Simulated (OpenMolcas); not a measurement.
# A workflow on C2H6N (SMILES [CH2]CN)

Aim: a series of 15 runs (UHF/ANO-RCC-VDZ, CASSCF(9,8)/ANO-RCC-VDZ, PC-NEVPT2(9,8)/ANO-RCC-VDZ, MC-PDFT[ftBLYP](9,8)/ANO-RCC-VDZ, CASPT2[IPEA 0](9,8)/ANO-RCC-VDZ, CASPT2(9,8)/ANO-RCC-VDZ, MC-PDFT[tPBE](9,8)/ANO-RCC-VDZ, DMRG(9,8)/ANO-RCC-VDZ, and more) of C2H6N. 

The calculation is run with OpenMolcas 26.06.

1 further run of the same task is left out (it didn't finish).

### Step 1. The system as given

The species is C2H6N (9 atoms), meant as a doublet with charge 0. As SMILES, `[CH2]CN`. The coordinates come from a GFN2-xTB relaxation. This is one conformer, not always the lowest.

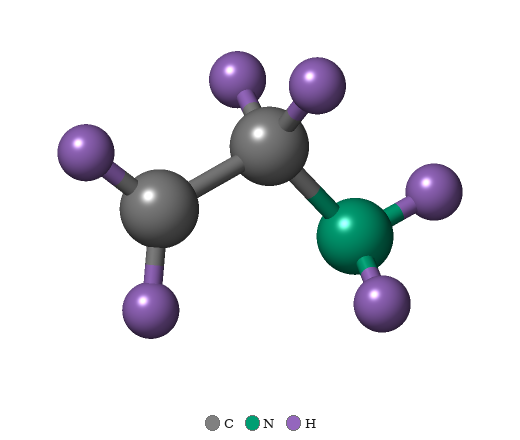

Viewed from a chosen angle; carbon grey, nitrogen teal, hydrogen purple.

### Step 2. The energy at UHF/ANO-RCC-VDZ (DKH2) (run 1)

step1.input

```
* C2H6N Hartree-Fock

&GATEWAY
 BASISSET
 C.ANO-RCC-VDZ....
 C1 -0.885650 0.477580 -0.756320 angstrom
 C2 0.400520 -0.026820 -0.253930 angstrom
 End of Basis
 BASISSET
 N.ANO-RCC-VDZ....
 N3 0.263130 -0.719740 1.012570 angstrom
 End of Basis
 BASISSET
 H.ANO-RCC-VDZ....
 H4 -0.931840 0.958580 -1.712460 angstrom
 H5 -1.781620 0.344610 -0.185660 angstrom
 H6 1.127210 0.817220 -0.207220 angstrom
 H7 0.837500 -0.740650 -0.972530 angstrom
 H8 1.169750 -0.982500 1.381540 angstrom
 H9 -0.198990 -0.128280 1.694020 angstrom
 End of Basis

&SEWARD
 RELATIVISTIC
 R02E00

&SCF
 UHF
 SPIN
 2
 PRORBITALS
 1 2
```

The run is started by

```bash
$ export MOLCAS_MEM=1860
$ pymolcas step1.input > step1.log
```

What it wrote:

```text
--- Start Module: gateway ---
[...]
--- Stop Module: gateway /rc=_RC_ALL_IS_WELL_ ---
--- Start Module: seward ---
[...]
      Basis functions           39
--- Stop Module: seward /rc=_RC_ALL_IS_WELL_ ---
[...]
--- Start Module: scf ---
[...]
       Convergence after  13 Iterations
[...]
::    Total SCF energy                               -133.6416083856
[...]
      Total spin, S                                     0.5063453536
[...]
      Total electronic charge=   25.000000
      Total            charge=   -0.000000
[...]
      Dipole Moment (debye):
      Origin of the operator (angstrom)=   -0.0434   -0.0998    0.0466
                   X=  1.0381E+00               Y=  1.4348E+00               Z=  2.3716E-01           Total=  1.7868E+00
      Quadrupole Moment (debye*angstrom):
[...]
--- Stop Module: scf /rc=_RC_ALL_IS_WELL_ ---
[...]
```

Run time: 2.7 s. Hardware: 1 thread of Arm Neoverse V2, shared host; peak memory 0.38 GiB.

### Step 3. The excited states at CASSCF(9,8)/ANO-RCC-VDZ (DKH2, 3 states averaged) (run 2)

step2.input

```
* C2H6N CASSCF
>>> EXPORT MOLCAS_PRINT=2
&GATEWAY
BasisSet
C.ANO-RCC-VDZ....
C1 -0.885650 0.477580 -0.756320 angstrom
C2 0.400520 -0.026820 -0.253930 angstrom
End of Basis
BasisSet
N.ANO-RCC-VDZ....
N3 0.263130 -0.719740 1.012570 angstrom
End of Basis
BasisSet
H.ANO-RCC-VDZ....
H4 -0.931840 0.958580 -1.712460 angstrom
H5 -1.781620 0.344610 -0.185660 angstrom
H6 1.127210 0.817220 -0.207220 angstrom
H7 0.837500 -0.740650 -0.972530 angstrom
H8 1.169750 -0.982500 1.381540 angstrom
H9 -0.198990 -0.128280 1.694020 angstrom
End of Basis
&SEWARD
Relativistic = R02E00
&RASSCF
FileOrb = $CurrDir/step1.UnaOrb
Spin = 2
Nactel = 9 0 0
Inactive = 8
Ras2 = 8
CIRoot = 3 3 1
OrbListing = Nothing
```

The run is started by

```bash
$ export MOLCAS_MEM=1860
$ pymolcas step2.input > step2.log
```

What it wrote:

```text
--- Start Module: gateway ---
[...]
--- Stop Module: gateway /rc=_RC_ALL_IS_WELL_ ---
--- Start Module: seward ---
[...]
      Basis functions           39
--- Stop Module: seward /rc=_RC_ALL_IS_WELL_ ---
[...]
--- Start Module: rasscf ---
[...]
      Number of active orbitals                  8
[...]
      Spin quantum number                      0.5
[...]
      Active orbitals                            8
[...]
      Number of CSFs                          2352
[...]
      Number of root(s) required                 3
[...]
      Convergence after 26 iterations
[...]
      printout of CI-coefficients larger than  0.05 for root  1
      energy=    -133.688266
      conf/sym  11111111     Coeff  Weight
             1  2222u000   0.96686 0.93482
             6  222udu00   0.06151 0.00378
            21  22u22000  -0.06558 0.00430
            53  u2222000   0.15590 0.02430
           155  2202u020   0.06159 0.00379
           226  2022u002   0.05007 0.00251
[...]
      Natural orbitals and occupation numbers for root  1
      sym 1:   1.978036   1.999678   1.978856   1.982591   1.000249   0.022991   0.019280   0.018317
      Natural orbitals and occupation numbers for root  2
      sym 1:   1.001291   1.983385   1.979642   1.987341   1.995733   0.021684   0.017284   0.013640
      Natural orbitals and occupation numbers for root  3
      sym 1:   1.999901   1.972823   1.001312   1.984094   1.992746   0.021786   0.010280   0.017057
      ************************************************************************************************************************
      *                                                    Final results                                                     *
[...]
::    RASSCF root number  1 Total energy:   -133.68826574
::    RASSCF root number  2 Total energy:   -133.43578233
::    RASSCF root number  3 Total energy:   -133.38421856
[...]
      Total electronic charge=   25.000000
      Total            charge=   -0.000000
[...]
      Dipole Moment (debye):
      Origin of the operator (angstrom)=   -0.0434   -0.0998    0.0466
                   X= -6.3785E-02               Y=  1.8295E+00               Z= -1.9570E-01           Total=  1.8411E+00
      Quadrupole Moment (debye*angstrom):
[...]
--- Stop Module: rasscf /rc=_RC_ALL_IS_WELL_ ---
[...]
```

Run time: 5.7 s. Hardware: 1 thread of Arm Neoverse V2, shared host; peak memory 0.38 GiB.

The roots found:

```
excited state  energy (eV)
            1        6.870
            2        8.274
```

Runs 3 to 14 aren't shown in full; the table further down has their settings and results.

### Step 4. A search for a crossing of two states at CASSCF(9,8)/ANO-RCC-VDZ (DKH2, 2 states averaged) (run 15)

step15.inp

```
&GATEWAY
BasisSet
C.ANO-RCC-VDZ....
C1 -0.885650 0.477580 -0.756320 angstrom
C2 0.400520 -0.026820 -0.253930 angstrom
End of Basis
BasisSet
N.ANO-RCC-VDZ....
N3 0.263130 -0.719740 1.012570 angstrom
End of Basis
BasisSet
H.ANO-RCC-VDZ....
H4 -0.931840 0.958580 -1.712460 angstrom
H5 -1.781620 0.344610 -0.185660 angstrom
H6 1.127210 0.817220 -0.207220 angstrom
H7 0.837500 -0.740650 -0.972530 angstrom
H8 1.169750 -0.982500 1.381540 angstrom
H9 -0.198990 -0.128280 1.694020 angstrom
End of Basis
Constraints
a = EDiff 1 2
Value
a = 0.0
End of Constraints
>>> COPY $CurrDir/step2.RasOrb $Project.RasOrb
>>> EXPORT MOLCAS_MAXITER=40
>>> Do While
&SEWARD
Relativistic=R02E00
&RASSCF
FileOrb=$Project.RasOrb
Spin=2
Nactel=9 0 0
Inactive=8
Ras2=8
CIRoot=2 2 1
OrbListing=Nothing
&SLAPAF
>>> EndDo
```

The run is started by

```bash
$ export MOLCAS_MEM=1860
$ pymolcas step15.inp > step15.log
```

What it wrote:

```text
--- Start Module: gateway ---

                                              &GATEWAY

                       available to each process: 1.9 GB of memory, 1 thread

++    Symmetry information:
      ---------------------

                    Character Table for C1

                             E
                    a        1  x, y, xy, Rz, z, xz, Ry, yz, Rx, I
--

++    Basis set information:
      ----------------------

      Basis set label: C.ANO-RCC...3S2P.

      Electronic valence basis set:
      ------------------
      Associated Effective Charge   6.000000 au
      Associated Actual Charge      6.000000 au
      Nuclear Model: Point charge

[... 269 lines left out ...]
      conf/sym  11111111     Coeff  Weight
[... 284 lines left out ...]
     Convergence threshold=               1.0000E-04
[... 475 lines left out ...]
Iter      Energy       Change     Norm      Max    Element    Max     Element     Final Energy Update Update   Index
[... 811 lines left out ...]
Iter      Energy       Change     Norm      Max    Element    Max     Element     Final Energy Update Update   Index
[... 746 lines left out ...]
 Convergence not reached yet!
[... 759 lines left out ...]
 Convergence not reached yet!
[... 632 lines left out ...]
 * Nuclear coordinates of the final structure / angstrom *
[... 62 lines left out ...]
           ***************************************************************
           *              Valence Dihedral Angles / degree               *
           ***************************************************************
                    Atom centers                       Phi1     Phi2     Theta
           4 H4       1 C1       2 C2       6 H6        110.34   109.02    56.93
           4 H4       1 C1       2 C2       7 H7        110.34   109.81   -59.60
           5 H5       1 C1       2 C2       6 H6        110.05   109.02   176.07
[... 8 lines of this table left out ...]
           7 H7       2 C2       3 N3       8 H8        104.07   158.77   -13.08
--
--- Stop Module: slapaf /rc=_RC_NOT_CONVERGED_ ---

.#######################.
.# Convergence problem #.
.#######################.

    Timing: Wall=647.30 User=571.09 System=44.25
```

Run time: 11 min. Hardware: 1 thread of Arm Neoverse V2, shared host; peak memory 0.41 GiB.

The run stopped without converging.

### Step 5. All runs side by side

```
run                                                                                                              level       task      active rule       partner    energy (Eh)  dipole moment (D) of the reference  wall time
  1                                                                                             UHF/ANO-RCC-VDZ (DKH2)     energy                –          base    -133.641608                                1.79      2.7 s
  2                                                                  CASSCF(9,8)/ANO-RCC-VDZ (DKH2, 3 states averaged)    excited  frontier window          base    -133.688266                                1.99      5.7 s
  3                                     PC-NEVPT2(9,8)/ANO-RCC-VDZ (DKH2, pt2 variant QD-PC-NEVPT2, 3 states averaged)    excited  frontier window          base    -133.921646                                1.99        9 s
  4                                         CASSCF(9,8)/ANO-RCC-VDZ (DKH2, 3 states averaged, root 1, time step au 10)         md  frontier window          base    -133.690514                                   –       80 s
  5                                                         MC-PDFT[ftBLYP](9,8)/ANO-RCC-VDZ (DKH2, 3 states averaged)    excited  frontier window          base    -134.505974                                   –      7.2 s
  6  CASPT2[IPEA 0](9,8)/ANO-RCC-VDZ (DKH2, casscf thresholds set, ipea shift 0 Eh, pt2 variant MS, real shift 0.1 Eh)    excited  frontier window          base    -133.924698                                1.99      7.8 s
  7                              CASPT2(9,8)/ANO-RCC-VDZ (DKH2, ipea shift 0.25 Eh, pt2 variant MS, 3 states averaged)    excited  frontier window          base    -133.923452                                1.99      7.8 s
  8                                                                              MC-PDFT[tPBE](9,8)/ANO-RCC-VDZ (DKH2)   gradient  frontier window          base    -134.340335                                1.81       14 s
  9                                                                    DMRG(9,8)/ANO-RCC-VDZ (DKH2, bond dimension 64)     energy  frontier window          base    -133.699013                                1.81       81 s
 10                                                                                     CASSCF(9,8)/ANO-RCC-VDZ (DKH2)   optimise  frontier window          base    -133.705511                                1.29       82 s
 11  CASPT2[IPEA 0](9,8)/ANO-RCC-VDZ (DKH2, RICD fitting, ipea shift 0 Eh, pt2 variant XMS, root 3, 3 states averaged)   gradient  frontier window          base    -133.639009                                   –       14 s
 12                                                           PC-NEVPT2(9,8)/ANO-RCC-VDZ (DKH2, pt2 variant PC-NEVPT2)     energy  frontier window  C1–H4 1.18 Å    -133.917239                                1.81        6 s
 13     CASPT2[IPEA 0](9,8)/ANO-RCC-VDZ (DKH2, ipea shift 0 Eh, pt2 variant XMS, real shift 0.1 Eh, 3 states averaged)    excited  frontier window          base    -133.929430                                1.99      7.2 s
 14                   SC-NEVPT2(9,8)/ANO-RCC-VDZ (DKH2, multiplet size 2, pt2 variant QD-SC-NEVPT2, 3 states averaged)  magnetism  frontier window          base    -133.919385                                   –        9 s
 15                                                                  CASSCF(9,8)/ANO-RCC-VDZ (DKH2, 2 states averaged)   crossing  frontier window          base  not converged                                   –     11 min
```

### Step 6. Outcome

```
                                                                             quantity          value
                  run 14, SC-NEVPT2(9,8)/ANO-RCC-VDZ: energy of the lowest of 3 roots  -133.91939 Eh
run 14, SC-NEVPT2(9,8)/ANO-RCC-VDZ: lowest excitation energy within this active space        5.52 eV
```

All runs together took 16 min, the longest 11 min. 1 of the 15 runs did not end normally.
